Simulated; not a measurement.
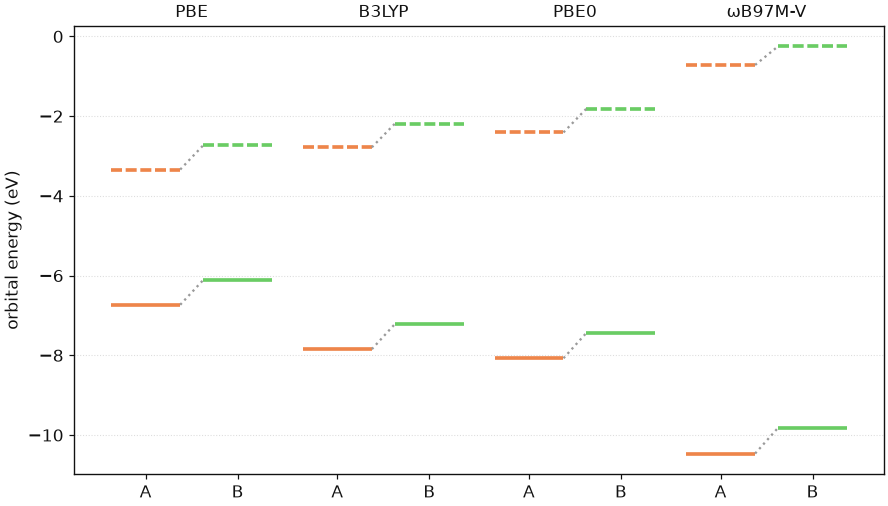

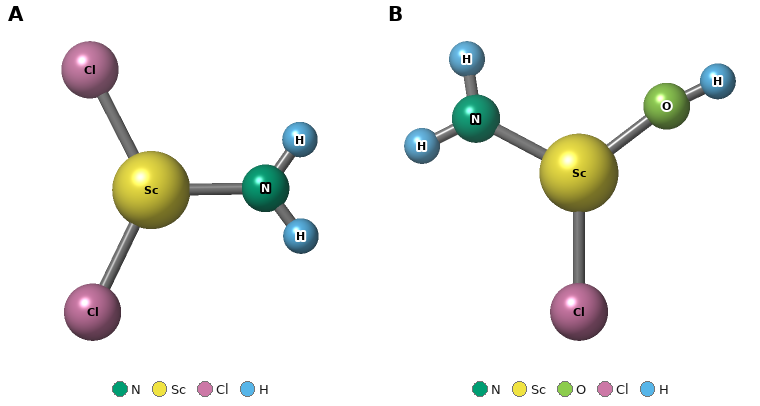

One change: A, ScNH₂Cl₂ (SMILES [NH2][Sc]([Cl])[Cl]), becomes B, ScNH₃OCl (SMILES [NH2][Sc]([OH])[Cl]). Cl on Sc is replaced by OH. HOMO (solid) and LUMO (dashed) computed in def2-TZVPP at PBE0-D4/def2-TZVP geometries, both minima by their frequencies, gas phase.

Question: What does the change do to HOMO and LUMO?

Answer: PBE: the HOMO rises by 0.62 eV, the LUMO rises by 0.61 eV, and the separation goes from 3.39 to 3.38 eV. B3LYP: the HOMO rises by 0.63 eV, the LUMO rises by 0.59 eV, and the separation goes from 5.06 to 5.03 eV. PBE0: the HOMO rises by 0.64 eV, the LUMO rises by 0.60 eV, and the separation goes from 5.67 to 5.63 eV. ωB97M-V: the HOMO rises by 0.65 eV, the LUMO rises by 0.47 eV, and the separation goes from 9.75 to 9.57 eV.

Question: Do the functionals agree on the effect?

Answer: They agree on the direction for both levels; the HOMO shift lies between 0.62 and 0.65 eV and the LUMO shift between 0.47 and 0.61 eV, while the separations themselves differ by up to 6.4 eV between functionals.
